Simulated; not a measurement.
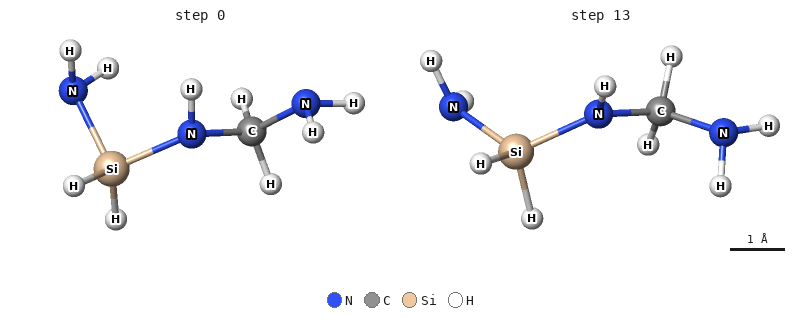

The structure of CH$_{9}$N$_{3}$Si (coarse preliminary run) before (left) and after (right) a relaxation, at one scale.

The picture is a ball-and-stick view, seen at a tilt.

The start comes from a force field.

All numbers below come from an electronic-structure code, RKS PBE-D4/def2-SVP.

The input:
```yaml
crystal:
  periodic: [false, false, false]
  atoms:
    - {symbol: N, position_ang: [-0.174500, 0.996900, 2.009900]}
    - {symbol: C, position_ang: [0.392800, 0.889200, 0.708200]}
    - {symbol: N, position_ang: [0.000800, -0.436100, 0.324100]}
    - {symbol: Si, position_ang: [0.486600, -1.190200, -1.110300]}
    - {symbol: N, position_ang: [-0.847500, -0.667600, -2.094400]}
    - {symbol: H, position_ang: [0.139000, 0.312500, 2.589200]}
    - {symbol: H, position_ang: [0.120300, 1.915300, 2.422200]}
    - {symbol: H, position_ang: [0.040700, 1.663100, 0.012800]}
    - {symbol: H, position_ang: [1.486000, 1.034100, 0.831800]}
    - {symbol: H, position_ang: [-0.943200, -0.561600, 0.591500]}
    - {symbol: H, position_ang: [1.685200, -0.692500, -1.599100]}
    - {symbol: H, position_ang: [0.314300, -2.651000, -0.932500]}
    - {symbol: H, position_ang: [-1.775100, -1.002300, -1.739100]}
    - {symbol: H, position_ang: [-0.938300, 0.361000, -1.985500]}
basis:
  gaussian: {orbitals: def2-SVP}
hamiltonian: {xc: pbe, dispersion: d4}
relax: {f_tol: 0.03, max_steps: 200}
```

Run as
```bash
dft run in.yaml --threads 4 --pin off --events-out ev --progress --plain --max-ram 10444MiB
```

Question: What changed between the two?

Answer: The largest move after the best rigid fit is that of H14, 1.19 Å. Largest moves by element: H 1.19 Å, N 0.64 Å, C 0.45 Å, Si 0.36 Å. Some distances before and after: Si4–H11 1.387 → 1.505 Å, N1–H6 0.950 → 1.029 Å, N3–Si4 1.692 → 1.746 Å, N3–H10 0.989 → 1.025 Å. Bond angles that change, for instance: N3–Si4–N5 97.2° → 121.8°, Si4–N5–H14 107.8° → 118.7°, N1–C2–H9 106.3° → 115.3°. The energy falls by 1.409 eV in 12 accepted moves (13 points after the start). Largest force component: 5.3 eV/Å at the start, 0.026 eV/Å at the end. The line search rejected the trial step at point 8 of the run, counted from 0.

Run time: the run behind this (14 atoms in its input) took 17 s of wall time on 4 threads of Arm Neoverse V2. The host was shared with other jobs. The program was a development build.
